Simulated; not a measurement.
Geometry relaxation, with input and output: PH₃O₂

System: PH₃O₂.
Method: RKS wB97X-V/def2-SVP.

The input holds or restrains some coordinates. Figures and captions count atoms from 1; the log counts them from 0 in places.

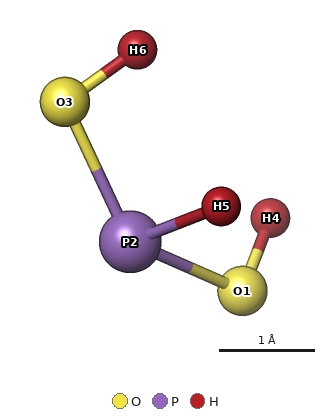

The starting structure (ball-and-stick view, seen at a tilt; atoms are numbered from 1 in the order of the input). Bond lengths as drawn: H–O 0.97 Å, H–P 1.44 Å and O–P 1.65 to 1.66 Å.

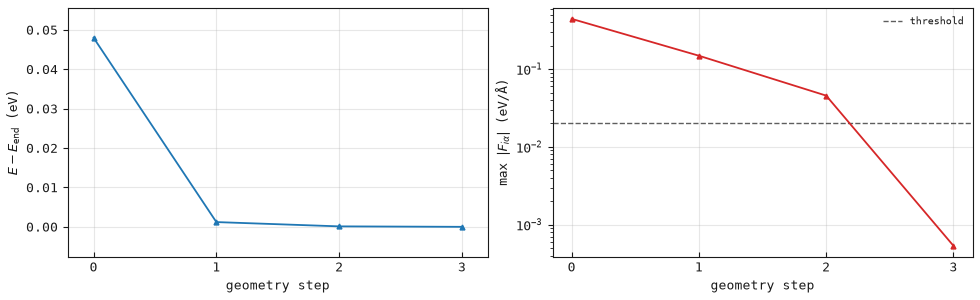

Progress of the restrained relaxation, step by step (the first geometry is step 0 here and step 1 in the log).

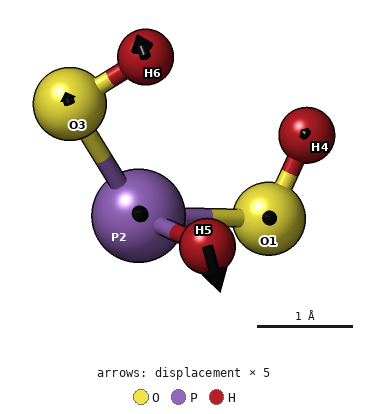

The starting structure with the displacements as black arrows, magnified 5 times (ball-and-stick view, seen at a tilt). The two geometries are laid on each other by the best rigid fit. Over 3 geometry steps the energy falls by 0.048 eV. Largest force component: 0.44 eV/Å at the start, 0.00053 eV/Å at the end. The atom that moves furthest after the best rigid fit is H5 (0.10 Å). By element the largest moves are H 0.10 Å, P 0.03 Å, O 0.03 Å. Among the angles that change: O3–P2–H5 85.6° → 91.5°. (Atoms are counted from 1 in the order of the input.)

The input that produced these results follows, with the program's output.

## Input file
```yaml
crystal:
  periodic: [false, false, false]
  atoms:
    - { symbol: O, position_ang: [-0.933787, -0.347538, -1.184442] }
    - { symbol: P, position_ang: [0.260448, 0.490543, -0.383098] }
    - { symbol: O, position_ang: [1.32965, 0.076125, 0.804492] }
    - { symbol: H, position_ang: [-0.945849, -1.247028, -0.83288] }
    - { symbol: H, position_ang: [-0.619616, 0.86522, 0.69516] }
    - { symbol: H, position_ang: [0.785045, -0.591663, 1.244507] }
basis:
  gaussian: { orbitals: def2-SVP }
hamiltonian:
  xc: { name: wB97X-V }
output:
  forces: true
relax:
  f_tol: 0.02
  max_steps: 50
  escape_saddle: false
  constraints: [{ sites: [3, 0, 1, 2] }, { sites: [0, 1, 2, 5] }]
scf:
  lower_state_search: "off"
```

Run as:
```bash
dft run input.yaml --threads 1 --pin off --max-ram 2560MiB --backend cpu --events-out ev --progress --plain --runs-dir out
```

## Log
```
The last accepted step is kept in [file] (removed where the run ends without a failure and the disk answers)
Engine: dft, x86_64-unknown-linux-gnu
Functional definition: wB97X-V
  parameter omega = 0.3/bohr
  parameter cx = 0.167
  parameter cx1 = 0.603
  parameter cx2 = 1.194
  parameter css0 = 0.556
  parameter css1 = -0.257
  parameter cos0 = 1.219
  parameter cos1 = -1.850
  parameter b = 6.0
  parameter c = 0.01
  exchange = spin_sum(e_x_unif_sr(omega)*poly(b97_u_x, 1 - cx, cx1, cx2)) + cx*exact_x_sr(omega) + exact_x_lr(omega)
  correlation = spin_sum(e_c_pw_same_spin*poly(b97_u_same, css0, css1))
      + integral(e_c_pw_opposite_spin*poly(b97_u_opposite, cos0, cos1)) + vv10(b, c)
these checks for a lower state are left out or cut short: stability, starts, cluster_reference, orbital_swaps, neighbouring_geometries, increment
626 factors; integrals over basis functions are off by at most 2.3e-4 eV
186 factors; integrals over basis functions are off by at most 6.8e-7 eV
mean field evaluation 1: about -13416.7658 eV, gradient 5.1e1 eV
mean field evaluation 2: about -13416.3452 eV, gradient 5.5e1 eV
mean field evaluation 4: about -13421.4599 eV, gradient 6.2e-1 eV
mean field evaluation 8: about -13421.4606 eV, gradient 3.5e-2 eV
mean field evaluation 16: about -13421.4606 eV, gradient 2.1e-5 eV
mean field -13421.46058344 eV, -493.2295790487 hartree, gradient 2.4e-6 eV, S^2 0.000000; 0 other end points of the search recorded, 0 dependent functions left out
the calculation of the forces begins
reference -13421.46058224 eV, -493.2295790047 hartree; 17, 17 occupied and 44, 44 virtual orbitals, 626 factors
relax step   1: F+E_penalty+E_count = -13421.46058344 eV  Δ(F+E_penalty+E_count) = +0.000e0 eV  max|allowed force component| = 4.441e-1 eV/Å  Δτ_max = 0.0000 Å  (16 SCF iters, accepted)
these checks for a lower state are left out or cut short: stability, starts, cluster_reference, orbital_swaps, neighbouring_geometries, increment
626 factors; integrals over basis functions are off by at most 2.3e-4 eV
186 factors; integrals over basis functions are off by at most 6.8e-7 eV
mean field -13421.50738596 eV, -493.2312990094 hartree, gradient 1.6e-6 eV, S^2 0.000000; 0 other end points of the search recorded, 0 dependent functions left out
the calculation of the forces begins
reference -13421.50738475 eV, -493.2312989652 hartree; 17, 17 occupied and 44, 44 virtual orbitals, 626 factors
relax step   2: F+E_penalty+E_count = -13421.50738596 eV  Δ(F+E_penalty+E_count) = -4.680e-2 eV  max|allowed force component| = 1.490e-1 eV/Å  Δτ_max = 0.1728 Å  (22 SCF iters, accepted)
these checks for a lower state are left out or cut short: stability, starts, cluster_reference, orbital_swaps, neighbouring_geometries, increment
626 factors; integrals over basis functions are off by at most 2.3e-4 eV
186 factors; integrals over basis functions are off by at most 6.8e-7 eV
mean field evaluation 32: about -13421.5085 eV, gradient 2.3e-6 eV
mean field -13421.50847463 eV, -493.2313390176 hartree, gradient 2.3e-6 eV, S^2 0.000000; 0 other end points of the search recorded, 0 dependent functions left out
the calculation of the forces begins
reference -13421.50847343 eV, -493.2313389734 hartree; 17, 17 occupied and 44, 44 virtual orbitals, 626 factors
relax step   3: F+E_penalty+E_count = -13421.50847463 eV  Δ(F+E_penalty+E_count) = -1.089e-3 eV  max|allowed force component| = 4.569e-2 eV/Å  Δτ_max = 0.0085 Å  (16 SCF iters, accepted)
these checks for a lower state are left out or cut short: stability, starts, cluster_reference, orbital_swaps, neighbouring_geometries, increment
626 factors; integrals over basis functions are off by at most 2.3e-4 eV
186 factors; integrals over basis functions are off by at most 6.8e-7 eV
mean field -13421.50859269 eV, -493.2313433561 hartree, gradient 1.6e-6 eV, S^2 0.000000; 0 other end points of the search recorded, 0 dependent functions left out
the calculation of the forces begins
reference -13421.50859149 eV, -493.2313433119 hartree; 17, 17 occupied and 44, 44 virtual orbitals, 626 factors
relax step   4: F+E_penalty+E_count = -13421.50859269 eV  Δ(F+E_penalty+E_count) = -1.181e-4 eV  max|allowed force component| = 5.353e-4 eV/Å  Δτ_max = 0.0038 Å  (16 SCF iters, accepted)
Total energy: -13421.50859149 eV, -493.2313433119 hartree
Atom 0 at    -0.933787    -0.347538    -1.184442 Å, force     0.979774    -2.005645     0.642888 eV/Å
Atom 1 at     0.260448     0.490543    -0.383098 Å, force    -0.140530     5.253800    -1.469209 eV/Å
Atom 2 at     1.329650     0.076125     0.804492 Å, force    -0.699960    -2.559704    -0.353954 eV/Å
Atom 3 at    -0.945849    -1.247028    -0.832880 Å, force    -0.833613    -0.501843    -0.240716 eV/Å
Atom 4 at    -0.684243     0.982447     0.587316 Å, force    -0.000535     0.000469     0.000427 eV/Å
Atom 5 at     0.785045    -0.591663     1.244507 Å, force     0.694864    -0.187077     1.420564 eV/Å
Dipole moment:    -0.220067    -0.608266     0.377010 e Å
Checks for a lower state left out: stability, starts, cluster_reference, orbital_swaps, neighbouring_geometries, increment
```

## Trajectory as extended XYZ (Å, eV, eV/Å), 4 frames, from step=1 to step=4
```
6
Properties=species:S:1:pos:R:3:forces:R:3 step=1 energy=-13421.46058
O    -0.9338   -0.3475   -1.1844    1.1251  -1.8805   0.5034
P     0.2604    0.4905   -0.3831   -0.5309   5.0047  -0.7635
O     1.3296    0.0761    0.8045   -0.0012  -2.7686  -0.5121
H    -0.9458   -1.2470   -0.8329   -0.8495  -0.4831  -0.1953
H    -0.6196    0.8652    0.6952   -0.4441   0.2322  -0.3887
H     0.7850   -0.5917    1.2445    0.7004  -0.1046   1.3562
6
Properties=species:S:1:pos:R:3:forces:R:3 step=2 energy=-13421.50739
O    -0.9338   -0.3475   -1.1844    0.9913  -2.0066   0.6363
P     0.2604    0.4905   -0.3831   -0.2876   5.3147  -1.3251
O     1.3296    0.0761    0.8045   -0.7126  -2.5532  -0.3619
H    -0.9458   -1.2470   -0.8329   -0.8346  -0.5020  -0.2397
H    -0.6943    0.9836    0.5937    0.1490  -0.0657  -0.1296
H     0.7850   -0.5917    1.2445    0.6946  -0.1873   1.4199
6
Properties=species:S:1:pos:R:3:forces:R:3 step=3 energy=-13421.50848
O    -0.9338   -0.3475   -1.1844    0.9840  -2.0041   0.6418
P     0.2604    0.4905   -0.3831   -0.1886   5.2727  -1.4186
O     1.3296    0.0761    0.8045   -0.6990  -2.5597  -0.3575
H    -0.9458   -1.2470   -0.8329   -0.8340  -0.5018  -0.2400
H    -0.6866    0.9824    0.5903    0.0429  -0.0206  -0.0457
H     0.7850   -0.5917    1.2445    0.6948  -0.1866   1.4200
6
Properties=species:S:1:pos:R:3:forces:R:3 step=4 energy=-13421.50859
O    -0.9338   -0.3475   -1.1844    0.9798  -2.0056   0.6429
P     0.2604    0.4905   -0.3831   -0.1405   5.2538  -1.4692
O     1.3296    0.0761    0.8045   -0.7000  -2.5597  -0.3540
H    -0.9458   -1.2470   -0.8329   -0.8336  -0.5018  -0.2407
H    -0.6842    0.9824    0.5873   -0.0005   0.0005   0.0004
H     0.7850   -0.5917    1.2445    0.6949  -0.1871   1.4206
```

## Key numbers

| quantity | value |
| --- | --- |
| outcome | converged under the restraints of the input |
| total energy | −13421.5086 eV |
| mean-field energy | −13421.5086 eV |
| largest force (length of the vector) at the end, held atoms and coordinates included | 5.457 eV/Å |
| hardware | 1 thread of AMD EPYC (Zen 3), 24 GiB of memory available, shared host |
| wall time | 9.3 s |
| peak memory | 0.13 GiB |
